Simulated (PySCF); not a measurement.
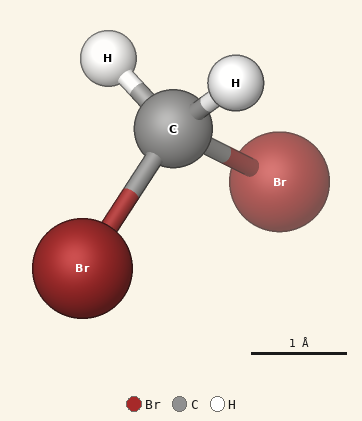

*The input geometry (ball-and-stick view, seen at a tilt).*

**NMR shielding calculation of CH2Br2**

System: CH2Br2 (dibromomethane), SMILES BrCBr.
Method: GIAO KT2/pcSseg-1 NMR shielding, non-relativistic, gas phase (PySCF 2.14.0).

The geometry comes from this level: GFN2-xTB, MD frame at 11542.5 fs, 150 K. Figures and captions count atoms from 1; the log counts them from 0 in places.

The program's output:
```
coarse grid: 24792 points
cycle   1  E = -5207.2453452139  dE = -2.220e+00  |g| = 6.524e-01  |ddm| = 2.149e+00
cycle   2  E = -5207.2475254055  dE = -2.180e-03  |g| = 1.890e-01  |ddm| = 3.336e-01
cycle   3  E = -5207.2410353707  dE =  6.490e-03  |g| = 2.039e-01  |ddm| = 3.262e-01
cycle   4  E = -5207.2529885411  dE = -1.195e-02  |g| = 3.946e-02  |ddm| = 2.021e-01
cycle   5  E = -5207.2532243227  dE = -2.358e-04  |g| = 4.858e-03  |ddm| = 2.431e-02
cycle   6  E = -5207.2532287951  dE = -4.472e-06  |g| = 1.219e-03  |ddm| = 7.176e-03
final grid: 48104 points
cycle   7  E = -5207.2531919235  dE =  5.597e-07  |g| = 1.979e-03  |ddm| = 3.856e-03
cycle   8  E = -5207.2531898062  dE =  2.117e-06  |g| = 3.543e-03  |ddm| = 6.252e-03
cycle   9  E = -5207.2531927435  dE = -2.937e-06  |g| = 5.378e-04  |ddm| = 3.869e-03
cycle  10  E = -5207.2531928137  dE = -7.021e-08  |g| = 3.521e-05  |ddm| = 5.186e-04
cycle  11  E = -5207.2531928141  dE = -3.602e-10  |g| = 2.269e-06  |ddm| = 4.502e-05
```

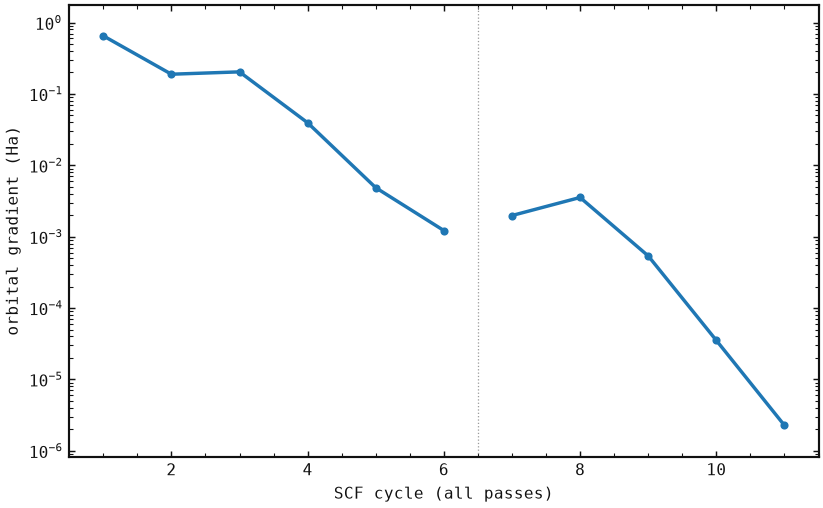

*Convergence of the self-consistent field: orbital gradient against the SCF cycle. The dotted line marks the change from a coarse to the final integration grid.*

The first 6 cycles use a coarse grid, the final grid takes over at cycle 7, and the field converges after 11 cycles in all.

```
converged SCF energy = -5207.2531928141

GIAO shielding tensors (ppm)
atom      isotropic    diamagn.    paramagn.     s11        s22        s33       span
  0 Br    1955.926    3123.856   -1167.930   1210.753   1772.191   2884.834   1674.081
  1 C      118.105     243.583    -125.478     55.417    143.538    155.362     99.945
  2 Br    1904.983    3124.436   -1219.453   1097.675   1689.894   2927.380   1829.705
  3 H       25.530      26.059      -0.529     16.502     27.548     32.540     16.037
  4 H       25.772      28.733      -2.961     16.806     27.711     32.798     15.993
```

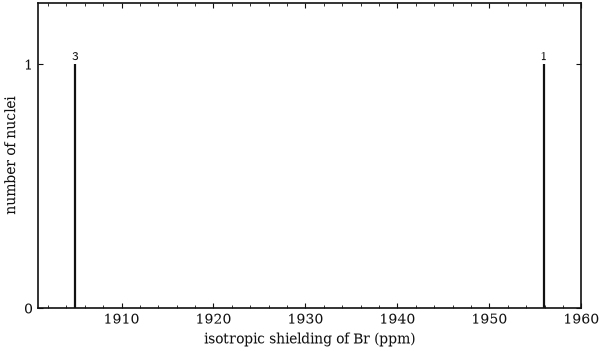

*Isotropic shieldings of the bromine nuclei in this fixed geometry, labelled by atom number; shielding grows to the right, so chemical shift grows to the left.*

The least shielded is Br3 (1905.0 ppm), the most shielded Br1 (1955.9 ppm).

The run was set up as follows.

Input:
```
{"job": {"kind": "nmr", "xc": "KT2", "basis": "pcSseg-1", "pop": false}, "charge": 0, "multiplicity": 1}
Br     0.838998    -1.699460    -2.700928
C      0.280345     0.144009    -2.536940
Br     1.787929     1.379110    -2.275944
H     -0.209552     0.497503    -3.445716
H     -0.385967     0.276758    -1.691310
```

The first line tells a small driver script what to run in PySCF; the rest is the geometry in Å.

Launched with:
```bash
OMP_NUM_THREADS=1 python <driver script> task.json out
```

Summary:

| quantity | value |
| --- | --- |
| outcome | converged |
| total energy | −5207.253193 hartree |
| HOMO | −6.92 eV |
| LUMO | −2.29 eV |
| dipole moment | 1.50 D |
| isotropic shielding, Br | 1905.0 to 1955.9 ppm |
| isotropic shielding, C | 118.1 ppm |
| isotropic shielding, H | 25.5 to 25.8 ppm |
| hardware | 1 CPU thread, shared host |
| wall time | 6.1 s |
| peak memory | 0.51 GiB |

Remarks:

Spin–orbit coupling is left out, which matters for the heavy atoms.

Hardware used: one thread of Arm Neoverse V2. The machine was shared with other jobs.
